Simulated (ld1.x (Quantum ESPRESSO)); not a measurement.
# Pseudopotential generation, with input and output: Gd

System: gadolinium (Gd, Z = 64), core [Kr] 4d10 4f7, reference valence 5s2 5p6 5d0 6s0 6p0 (an ion of charge +3), valence charge 11.
Method: PAW potential, PBE, scalar-relativistic, made with ld1.x (Quantum ESPRESSO) 7.5.

**Input**
```
 &input
   title='Gd', zed=64., rel=1, dft='PBE', iswitch=3,
   config='[Xe] 4f7 5d0 6s0 6p0',
   nld=3, rlderiv=3.05, eminld=-7.0, emaxld=5.0, deld=0.02
 /
 &inputp
   pseudotype=3, lpaw=.true., tm=.true., lloc=-1, rcloc=1.75,
   nlcc=.true.,
   which_augfun='PSQ', rmatch_augfun_nc=.true.,
   file_pseudopw='Gd.UPF', file_wfcaegen='ae.wfc', file_wfcncgen='nc.wfc', file_beta='beta', file_chi='chi', file_wfcusgen='us.wfc'
 /
6
5S  1  0   2.00   0.00  1.95  2.25  0.0
6S  2  0   0.00   0.00  1.95  2.25  0.0
5P  2  1   6.00   0.00  2.05  2.80  0.0
6P  3  1   0.00   0.00  2.05  2.80  0.0
5D  3  2   0.00   0.00  2.10  2.75  0.0
5D  3  2   0.00   1.39  2.10  2.75  0.0
 &test
   configts(1)='5s2 5p6 5d0 6s0 6p0'
 /
```

**Input of the test run**
```
 &input
   title='Gd', zed=64., rel=1, dft='PBE', iswitch=2,
   config='[Xe] 4f7 5d0 6s0 6p0'
 /
 &test
   file_pseudo='Gd.UPF', nconf=8,
   configts(1)='5s2 5p6 5d0 6s0 6p0',
   configts(2)='5s2 5p6 5d1 6s2 6p0',
   configts(3)='5s2 5p6 5d1 6s1 6p0',
   configts(4)='5s2 5p6 5d1 6s0 6p0',
   configts(5)='5s2 5p5 5d1 6s2 6p0',
   configts(6)='5s2 5p6 5d1 6s0 6p1',
   configts(7)='5s2 5p6 5d1 6s1.5 6p0',
   configts(8)='5s1 5p6 5d1 6s2 6p0'
 /
```

Hardware: 1 CPU thread, shared host.

Command:
```bash
ld1.x < Gd.in > Gd.out
```

**Log**
```
     Program LD1 v.7.5
     --------------------------- All-electron run ----------------------------

     Gd
     scalar relativistic calculation

     atomic number is 64.00
     dft =PBE   lsd =0 sic =0 latt =0  beta=0.20 tr2=1.0E-14
     Exchange-correlation= PBE
                           (   1   4   3   4   0   0   0)
     mesh =1263 r(mesh) = 101.10069 a.u. xmin = -7.00 dx = 0.01250
     1 Ry =  13.60569312 eV, c = 137.03599908

     n l     nl                  e(Ry)          e(Ha)          e(eV)
     1 0     1S 1( 2.00)     -3684.4999     -1842.2499    -50130.1747
     2 0     2S 1( 2.00)      -609.9039      -304.9519     -8298.1653
     2 1     2P 1( 6.00)      -542.9153      -271.4576     -7386.7389
     3 0     3S 1( 2.00)      -136.6410       -68.3205     -1859.0959
     3 1     3P 1( 6.00)      -115.8922       -57.9461     -1576.7935
     4 0     4S 1( 2.00)       -28.9935       -14.4967      -394.4765
     4 1     4P 1( 6.00)       -22.1557       -11.0779      -301.4438
     3 2     3D 1(10.00)       -88.5188       -44.2594     -1204.3593
     5 0     5S 1( 2.00)        -5.4889        -2.7445       -74.6804
     5 1     5P 1( 6.00)        -3.8104        -1.9052       -51.8434
     4 2     4D 1(10.00)       -12.6997        -6.3498      -172.7877
     4 3     4F 1( 7.00)        -2.4766        -1.2383       -33.6957
     5 2     5D 1( 0.00)        -1.8145        -0.9072       -24.6869
     6 0     6S 1( 0.00)        -1.6559        -0.8280       -22.5303
     6 1     6P 1( 0.00)        -1.2601        -0.6301       -17.1449

     final scf error:  2.1E-15 reached in  22 iterations

     Etot =  -22539.411998 Ry,  -11269.705999 Ha, -306664.322822 eV

     Ekin =   24205.183252 Ry,   12102.591626 Ha,  329328.295313 eV
     Encl =  -54871.248254 Ry,  -27435.624127 Ha, -746561.365021 eV
     Eh   =    8622.422962 Ry,    4311.211481 Ha,  117314.040794 eV
     Exc  =    -495.769958 Ry,    -247.884979 Ha,   -6745.293907 eV

     normalization and overlap integrals

     s(1S/1S) =  1.000000  <r> =   0.0219  <r2> =    0.0007  r(max) =   0.0140
     s(2S/2S) =  1.000000  <r> =   0.0933  <r2> =    0.0103  r(max) =   0.0794
     s(2P/2P) =  1.000000  <r> =   0.0824  <r2> =    0.0083  r(max) =   0.0642
     s(3S/3S) =  1.000000  <r> =   0.2444  <r2> =    0.0682  r(max) =   0.2239
     s(3P/3P) =  1.000000  <r> =   0.2430  <r2> =    0.0684  r(max) =   0.2212
     s(4S/4S) =  1.000000  <r> =   0.5528  <r2> =    0.3449  r(max) =   0.5174
     s(4P/4P) =  1.000000  <r> =   0.5852  <r2> =    0.3894  r(max) =   0.5372
     s(3D/3D) =  1.000000  <r> =   0.2211  <r2> =    0.0575  r(max) =   0.1811
     s(5S/5S) =  1.000000  <r> =   1.3232  <r2> =    1.9648  r(max) =   1.1956
     s(5P/5P) =  1.000000  <r> =   1.5282  <r2> =    2.6372  r(max) =   1.3547
     s(4D/4D) =  1.000000  <r> =   0.6360  <r2> =    0.4692  r(max) =   0.5577
     s(4F/4F) =  1.000000  <r> =   0.8513  <r2> =    0.9365  r(max) =   0.5647
     s(5D/5D) =  1.000000  <r> =   2.1602  <r2> =    5.3557  r(max) =   1.8060
     s(6S/6S) =  1.000000  <r> =   3.1019  <r2> =   10.6957  r(max) =   2.8680
     s(6P/6P) =  1.000000  <r> =   3.6489  <r2> =   14.8402  r(max) =   3.3741

     ------------------------ End of All-electron run ------------------------

     --------------------- Generating PAW atomic setup --------------------

      Generating local potential from pseudized AE potential:
      Matching radius rcloc =   1.7500

      Local pseudo, rcloc= 1.761 Estimated cut-off energy=     7.57 Ry

      Computing core charge for nlcc:

       r > 1.03 : true rho core
       r < 1.03 : rho core = a sin(br)/r    a=  19.84  b=   2.58

      Integrated core pseudo-charge :  11.13
      Wfc-us  5S rcutus= 2.262  Estimated cut-off energy=    11.03 Ry
      Wfc-us  6S rcutus= 2.262  Estimated cut-off energy=    22.60 Ry
      Wfc-us  5P rcutus= 2.832  Estimated cut-off energy=    11.05 Ry
      Wfc-us  6P rcutus= 2.832  Estimated cut-off energy=     8.61 Ry
      Wfc-us  5D rcutus= 2.762  Estimated cut-off energy=    15.40 Ry
      Wfc-us  5D rcutus= 2.762  Estimated cut-off energy=    14.09 Ry

     Required augmentation: PSQ   radius:    2.800000

     Q pseudized with Bessel functions
     Expected ecutrho=      93.3142 due to l1=  2   l2=  2

     Estimated PAW energy = -553.734292 Ryd

     The PAW screened D coefficients
     8.21472     6.91522     0.00000     0.00000     0.00000     0.00000
     6.91522     5.06002     0.00000     0.00000     0.00000     0.00000
     0.00000     0.00000    -1.00825    -0.73799     0.00000     0.00000
     0.00000     0.00000    -0.73799     0.05613     0.00000     0.00000
     0.00000     0.00000     0.00000     0.00000    -0.03171    -0.17741
     0.00000     0.00000     0.00000     0.00000    -0.17741     0.27158

     The PAW descreened D coefficients (US)
     1.64643     0.00245     0.00000     0.00000     0.00000     0.00000
     0.00245    -0.79652     0.00000     0.00000     0.00000     0.00000
     0.00000     0.00000     2.44975     1.57501     0.00000     0.00000
     0.00000     0.00000     1.57501     1.04703     0.00000     0.00000
     0.00000     0.00000     0.00000     0.00000     0.59053     1.18307
     0.00000     0.00000     0.00000     0.00000     1.18307     1.82096

     ------------------- End of pseudopotential generation -------------------

     --------------------------- All-electron run ----------------------------

     Gd
     scalar relativistic calculation

     atomic number is 64.00
     dft = SLA  PW   PBX  PBC   lsd =0 sic =0 latt =0  beta=0.20 tr2=1.0E-14
     Exchange-correlation=  SLA  PW   PBX  PBC
                           (   1   4   3   4   0   0   0)
     mesh =1263 r(mesh) = 101.10069 a.u. xmin = -7.00 dx = 0.01250
     1 Ry =  13.60569312 eV, c = 137.03599908

     n l     nl                  e(Ry)          e(Ha)          e(eV)
     1 0     1S 1( 2.00)     -3684.4999     -1842.2499    -50130.1747
     2 0     2S 1( 2.00)      -609.9039      -304.9519     -8298.1653
     2 1     2P 1( 6.00)      -542.9153      -271.4576     -7386.7389
     3 0     3S 1( 2.00)      -136.6410       -68.3205     -1859.0959
     3 1     3P 1( 6.00)      -115.8922       -57.9461     -1576.7935
     4 0     4S 1( 2.00)       -28.9935       -14.4967      -394.4765
     4 1     4P 1( 6.00)       -22.1557       -11.0779      -301.4438
     3 2     3D 1(10.00)       -88.5188       -44.2594     -1204.3593
     5 0     5S 1( 2.00)        -5.4889        -2.7445       -74.6804
     5 1     5P 1( 6.00)        -3.8104        -1.9052       -51.8434
     4 2     4D 1(10.00)       -12.6997        -6.3498      -172.7877
     4 3     4F 1( 7.00)        -2.4766        -1.2383       -33.6957
     5 2     5D 1( 0.00)        -1.8145        -0.9072       -24.6869
     6 0     6S 1( 0.00)        -1.6559        -0.8280       -22.5303
     6 1     6P 1( 0.00)        -1.2601        -0.6301       -17.1449

     final scf error:  2.1E-15 reached in  22 iterations

     Etot =  -22539.411998 Ry,  -11269.705999 Ha, -306664.322822 eV

     Ekin =   24205.183252 Ry,   12102.591626 Ha,  329328.295313 eV
     Encl =  -54871.248254 Ry,  -27435.624127 Ha, -746561.365021 eV
     Eh   =    8622.422962 Ry,    4311.211481 Ha,  117314.040794 eV
     Exc  =    -495.769958 Ry,    -247.884979 Ha,   -6745.293907 eV

     normalization and overlap integrals

     s(1S/1S) =  1.000000  <r> =   0.0219  <r2> =    0.0007  r(max) =   0.0140
     s(2S/2S) =  1.000000  <r> =   0.0933  <r2> =    0.0103  r(max) =   0.0794
     s(2P/2P) =  1.000000  <r> =   0.0824  <r2> =    0.0083  r(max) =   0.0642
     s(3S/3S) =  1.000000  <r> =   0.2444  <r2> =    0.0682  r(max) =   0.2239
     s(3P/3P) =  1.000000  <r> =   0.2430  <r2> =    0.0684  r(max) =   0.2212
     s(4S/4S) =  1.000000  <r> =   0.5528  <r2> =    0.3449  r(max) =   0.5174
     s(4P/4P) =  1.000000  <r> =   0.5852  <r2> =    0.3894  r(max) =   0.5372
     s(3D/3D) =  1.000000  <r> =   0.2211  <r2> =    0.0575  r(max) =   0.1811
     s(5S/5S) =  1.000000  <r> =   1.3232  <r2> =    1.9648  r(max) =   1.1956
     s(5P/5P) =  1.000000  <r> =   1.5282  <r2> =    2.6372  r(max) =   1.3547
     s(4D/4D) =  1.000000  <r> =   0.6360  <r2> =    0.4692  r(max) =   0.5577
     s(4F/4F) =  1.000000  <r> =   0.8513  <r2> =    0.9365  r(max) =   0.5647
     s(5D/5D) =  1.000000  <r> =   2.1602  <r2> =    5.3557  r(max) =   1.8060
     s(6S/6S) =  1.000000  <r> =   3.1019  <r2> =   10.6957  r(max) =   2.8680
     s(6P/6P) =  1.000000  <r> =   3.6489  <r2> =   14.8402  r(max) =   3.3741

     ------------------------ End of All-electron run ------------------------

     Computing logarithmic derivative in   3.03401
     Computing logarithmic derivative in   3.03401
     Computing the partial wave expansion
     R is outside the sphere for l=    0 j= 0.00
     R is outside the sphere for l=    0 j= 0.00
     R is outside the sphere for l=    1 j= 0.00
     R is outside the sphere for l=    1 j= 0.00
     R is outside the sphere for l=    2 j= 0.00
     R is outside the sphere for l=    2 j= 0.00

     ---------------------- Testing the pseudopotential ----------------------

     Gd
     scalar relativistic calculation

     atomic number is 64.00   valence charge is 11.00
     dft = SLA  PW   PBX  PBC   lsd =0 sic =0 latt =0  beta=0.20 tr2=1.0E-14
     mesh =1263 r(mesh) = 101.10069 xmin = -7.00 dx = 0.01250

     n l     nl             e AE (Ry)        e PS (Ry)    De AE-PS (Ry)
     1 0     5S   1( 2.00)       -5.48891       -5.48891       -0.00000
     2 1     5P   1( 6.00)       -3.81042       -3.81042       -0.00000
     3 2     5D   1( 0.00)       -1.81445       -1.81445        0.00000
     2 0     6S   1( 0.00)       -1.65594       -1.65594       -0.00000
     3 1     6P   1( 0.00)       -1.26012       -1.26012       -0.00000

     eps = 2.2E-15  iter =  3

     Etot =  -22539.411998 Ry,  -11269.705999 Ha, -306664.322822 eV
     Etotps =  -553.734290 Ry,    -276.867145 Ha,   -7533.938815 eV

     Ekin =     137.211159 Ry,      68.605580 Ha,    1866.852925 eV
     Encl =    -234.179668 Ry,    -117.089834 Ha,   -3186.176693 eV
     Ehrt =      39.004180 Ry,      19.502090 Ha,     530.678908 eV
     Ecxc =    -495.769962 Ry,    -247.884981 Ha,   -6745.293956 eV
     (Ecc =     -20.290348 Ry,     -10.145174 Ha,    -276.064242 eV)

     ---------------------- End of pseudopotential test ----------------------
```

**Output of the test run (extracts)**
```
     ---------------------- Testing the pseudopotential ----------------------

     Gd
     scalar relativistic calculation

     atomic number is 64.00   valence charge is 11.00
     dft =SLA  PW   PBX  PBC   lsd =0 sic =0 latt =0  beta=0.20 tr2=1.0E-14
     mesh =1263 r(mesh) = 101.10069 xmin = -7.00 dx = 0.01250

     n l     nl             e AE (Ry)        e PS (Ry)    De AE-PS (Ry)
     1 0     5S   1( 2.00)       -5.48891       -5.48891       -0.00000
     2 1     5P   1( 6.00)       -3.81042       -3.81042       -0.00000
     3 2     5D   1( 0.00)       -1.81445       -1.81445        0.00000
     2 0     6S   1( 0.00)       -1.65594       -1.65594       -0.00000
     3 1     6P   1( 0.00)       -1.26012       -1.26012       -0.00000

     eps = 2.2E-15  iter =  3

     Etot =  -22539.411998 Ry,  -11269.705999 Ha, -306664.322821 eV
     Etotps =  -553.734290 Ry,    -276.867145 Ha,   -7533.938815 eV

     Ekin =     137.211159 Ry,      68.605580 Ha,    1866.852925 eV
     Encl =    -234.179668 Ry,    -117.089834 Ha,   -3186.176693 eV
     Ehrt =      39.004180 Ry,      19.502090 Ha,     530.678908 eV
     Ecxc =    -495.769962 Ry,    -247.884981 Ha,   -6745.293956 eV
     (Ecc =     -20.290348 Ry,     -10.145174 Ha,    -276.064242 eV)

     ---------------------- End of pseudopotential test ----------------------

     ---------------------- Testing the pseudopotential ----------------------

     Gd
     scalar relativistic calculation

     atomic number is 64.00   valence charge is 11.00
     dft =SLA  PW   PBX  PBC   lsd =0 sic =0 latt =0  beta=0.20 tr2=1.0E-14
     mesh =1263 r(mesh) = 101.10069 xmin = -7.00 dx = 0.01250

     n l     nl             e AE (Ry)        e PS (Ry)    De AE-PS (Ry)
     1 0     5S   1( 2.00)       -3.65584       -3.63460       -0.02123  !
     2 1     5P   1( 6.00)       -2.00387       -1.98826       -0.01562  !
     3 2     5D   1( 1.00)       -0.18615       -0.18236       -0.00379
     2 0     6S   1( 2.00)       -0.30324       -0.30272       -0.00052
     3 1     6P   1( 0.00)       -0.09796       -0.09869        0.00073

     eps = 2.9E-15  iter = 15

     Etot =  -22542.247590 Ry,  -11271.123795 Ha, -306702.903009 eV
     Etotps =  -556.563499 Ry,    -278.281749 Ha,   -7572.432171 eV
     dEtot_ae =      -2.835591 Ry
     dEtot_ps =      -2.829209 Ry,   Delta E=      -0.006382 Ry

     Ekin =     141.325911 Ry,      70.662955 Ha,    1922.836970 eV
     Encl =    -256.789727 Ry,    -128.394863 Ha,   -3493.802221 eV
     Ehrt =      56.045256 Ry,      28.022628 Ha,     762.534555 eV
     Ecxc =    -497.144939 Ry,    -248.572469 Ha,   -6764.001474 eV
     (Ecc =     -20.290348 Ry,     -10.145174 Ha,    -276.064242 eV)

     ---------------------- End of pseudopotential test ----------------------

     ---------------------- Testing the pseudopotential ----------------------

     Gd
     scalar relativistic calculation

     atomic number is 64.00   valence charge is 11.00
     dft =SLA  PW   PBX  PBC   lsd =0 sic =0 latt =0  beta=0.20 tr2=1.0E-14
     mesh =1263 r(mesh) = 101.10069 xmin = -7.00 dx = 0.01250

     n l     nl             e AE (Ry)        e PS (Ry)    De AE-PS (Ry)
     1 0     5S   1( 2.00)       -4.12176       -4.10044       -0.02132  !
     2 1     5P   1( 6.00)       -2.46922       -2.45327       -0.01595  !
     3 2     5D   1( 1.00)       -0.61762       -0.61215       -0.00548  !
     2 0     6S   1( 1.00)       -0.68174       -0.67990       -0.00183
     3 1     6P   1( 0.00)       -0.42135       -0.42108       -0.00027

     eps = 2.9E-15  iter = 18

     Etot =  -22541.759205 Ry,  -11270.879602 Ha, -306696.258189 eV
     Etotps =  -556.076161 Ry,    -278.038080 Ha,   -7565.801598 eV
     dEtot_ae =      -2.347206 Ry
     dEtot_ps =      -2.341871 Ry,   Delta E=      -0.005335 Ry

     Ekin =     140.762205 Ry,      70.381102 Ha,    1915.167363 eV
     Encl =    -251.237196 Ry,    -125.618598 Ha,   -3418.256191 eV
     Ehrt =      51.243363 Ry,      25.621681 Ha,     697.201471 eV
     Ecxc =    -496.844533 Ry,    -248.422266 Ha,   -6759.914241 eV
     (Ecc =     -20.290348 Ry,     -10.145174 Ha,    -276.064242 eV)

     ---------------------- End of pseudopotential test ----------------------
```

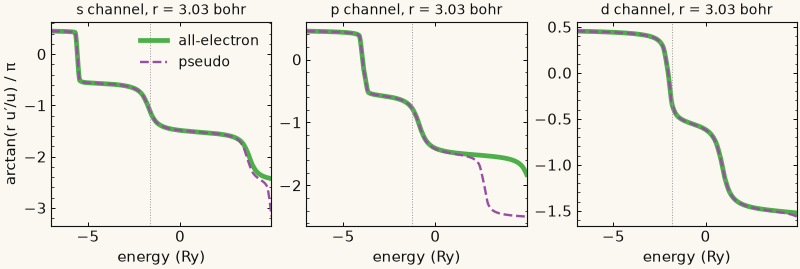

Fig. 1: Unwrapped phase arctan(r u′/u) in units of π against energy, all-electron (solid) and pseudo (dashed); the pseudo phase is matched to the all-electron one at the reference energy. Here u = r R(r). A near-vertical step is a level narrower than the spacing of the points behind the curves. The dotted line marks the reference energy of the channel.

- Ghost states: Going away from the reference energies, the phases part by more than π/2 in: s at about 4.9 Ry (above its reference energy, pseudo phase lower); p at about 2.7 Ry (above its reference energy, pseudo phase lower). Such a step is either a state that only one of the two atoms has or an ordinary level shifted in energy. The separate test gives: no ghost state below the valence levels in the s, p, d, f channels.
- Range over which the phases agree within 0.05 rad: s: up to about 3.2 Ry; p: up to about 1.0 Ry; d: up to about 4.4 Ry.
- First channel to depart above its reference energy: the p channel: its phase error passes 0.05 rad 2.3 Ry above its reference energy, against 4.8 Ry for s.

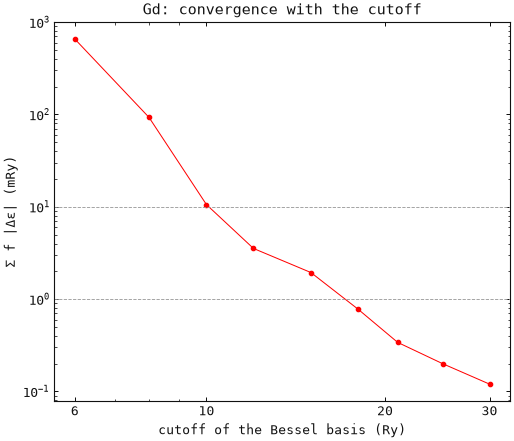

Fig. 2: The pseudo-atom Hamiltonian at the reference potential is diagonalised in spherical Bessel functions (20 bohr box) up to the cutoff. Curve: occupation-weighted sum of the valence levels' distances from their values at 400 Ry.

- Error at 18 Ry: about 0.78 mRy.
- Cutoffs for 10 and 1 mRy in the occupation-weighted sum of levels: 12 Ry and 18 Ry, on the ladder of cutoffs that was run.

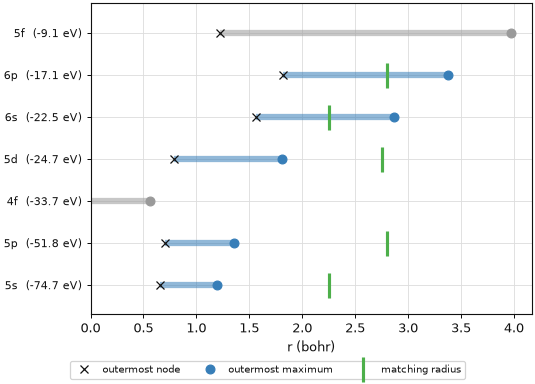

Fig. 3: Outer shells of the all-electron reference atom: each bar runs from the outermost node (or the nucleus) to the outermost maximum of u(r); the tick is the radius chosen for the pseudo-wave. Shells without a tick have no pseudo-wave of their own. Levels, nodes and maxima are from ld1.x, scalar-relativistic.

- Radii against the shells: 5s: 2.25 bohr, outside the maximum; 5p: 2.80 bohr, outside the maximum; 5d: 2.75 bohr, outside the maximum; 6s: 2.25 bohr, between node and maximum; 6p: 2.80 bohr, between node and maximum.

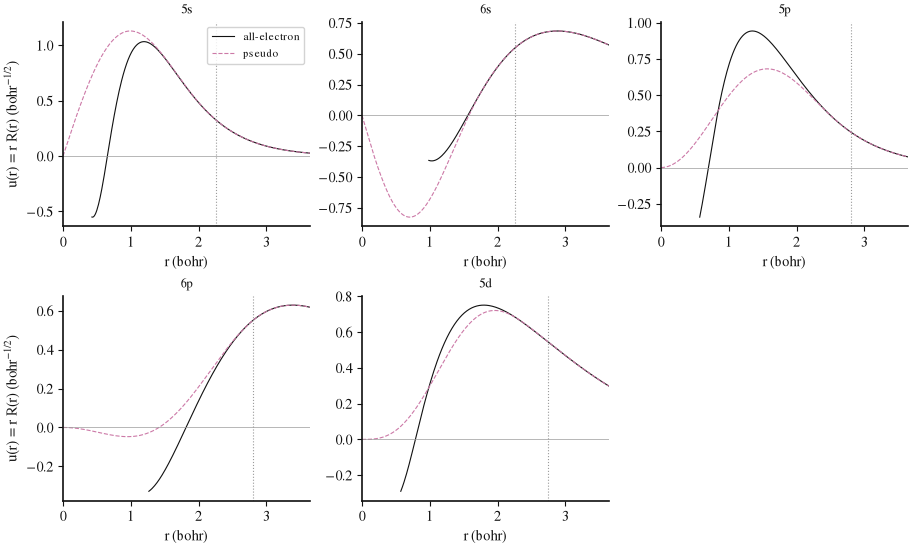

Fig. 4: All-electron valence functions (solid) with their pseudo partners (dashed). Dotted lines mark the matching radii. The innermost oscillations of some all-electron curves aren't drawn. Pseudo-waves: 5s has no node; 6s has a node at about 1.6 bohr; 5p has no node; 6p has a node at about 1.4 bohr; 5d has no node. A node in 6s and 6p is allowed, since a lower shell of the same l is also in the valence.

**Summary**

- outcome: generated
- cutoffs needed: 12 Ry and 18 Ry (the cutoffs, on a coarse ladder, from which the occupation-weighted sum of valence levels, in a spherical-Bessel basis at the reference potential, stays within 10 and 1 mRy of its value at 400 Ry); ghost states and empty shells don't enter this sum
- ghost test: no ghost state below the valence levels in the s, p, d, f channels (spherical-Bessel basis up to 400 Ry, 20 bohr box)
- configuration tests: test run stopped at test 3 of 7 (negative rho)
- lowest eigenvalue of the overlap operator S in a Bessel basis (separate test): 0.078 (s channel)
- density cutoff estimated by the generator: 93 Ry
- largest excitation error among the tests solved: -87 meV (all-electron minus pseudo) for 5s2 5p6 5d1 6s2 6p0
- range over which the phases arctan(r u′/u) at the test radius agree within 0.05 rad (a looser test near the poles than one of phase shifts): s: up to about 3.2 Ry; p: up to about 1.0 Ry; d: up to about 4.4 Ry
- wall time: 3.3 s

**Notes**

The open f shell is frozen into the core, so the potential fits one valence alone and carries no f magnetism.
